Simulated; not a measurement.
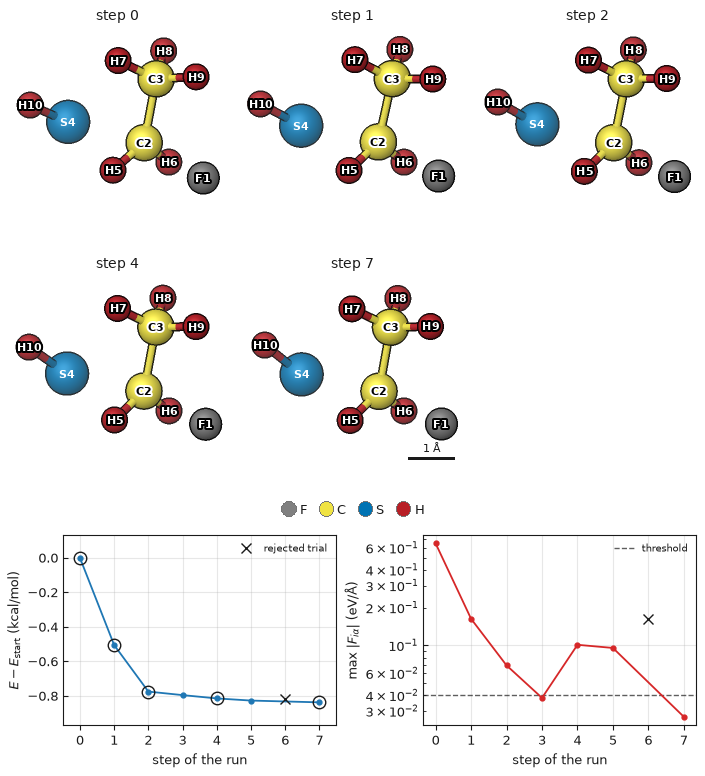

Frames of a constrained relaxation of C2H6FS (charge −1), marked on the history of the run. A ball-and-stick model, seen at a tilt.

The reaction that was planned forms C2–S4 and breaks F1–C2 (atoms numbered from 1 in input order).

Method: RKS PBE0-D4/def2-SVPD. Settings: held fixed: the distance between atoms 2 (C) and 4 (S), the distance between atoms 1 (F) and 2 (C), counting from 1; force threshold 0.04 eV/Å; at most 150 steps.

**Describe the path.**

The largest move after the best rigid fit is that of H10, 0.20 Å. Largest moves by element: H 0.20 Å, S 0.11 Å, F 0.09 Å, C 0.02 Å. Near-neighbour distances that change, for instance: S4–H10 1.327 → 1.353 Å, C2–H5 1.071 → 1.081 Å, C3–H7 1.090 → 1.099 Å. After 6 accepted moves (7 points after the start) the energy has fallen by 0.84 kcal/mol. The largest force component left free by the constraints goes from 0.65 to 0.027 eV/Å. The line search rejected the trial step at point 6 of the run, counted from 0. The forces were under the threshold at step 3 (counted from 0), but the run went on from there. Cost: 16 s on 4 threads of Arm Neoverse V1, with other jobs on the host. From step 0 to 1: H10 moves most (0.14 Å), energy −0.51 kcal/mol. From step 1 to 2: H10 moves most (0.07 Å), energy −0.27 kcal/mol. From step 2 to 4: H10 moves most (0.07 Å), energy −0.04 kcal/mol. From step 4 to 7: H10 moves most (0.05 Å), energy −0.02 kcal/mol.

| step | E − E(0), kcal/mol | largest force component, eV/Å | note |
| --- | --- | --- | --- |
| 0 | 0.00 | 0.6505 |  |
| 1 | -0.51 | 0.1628 |  |
| 2 | -0.77 | 0.0693 |  |
| 3 | -0.80 | 0.0381 |  |
| 4 | -0.81 | 0.1011 |  |
| 5 | -0.83 | 0.0954 |  |
| 6 | -0.82 | 0.1631 | rejected |
| 7 | -0.84 | 0.0269 |  |
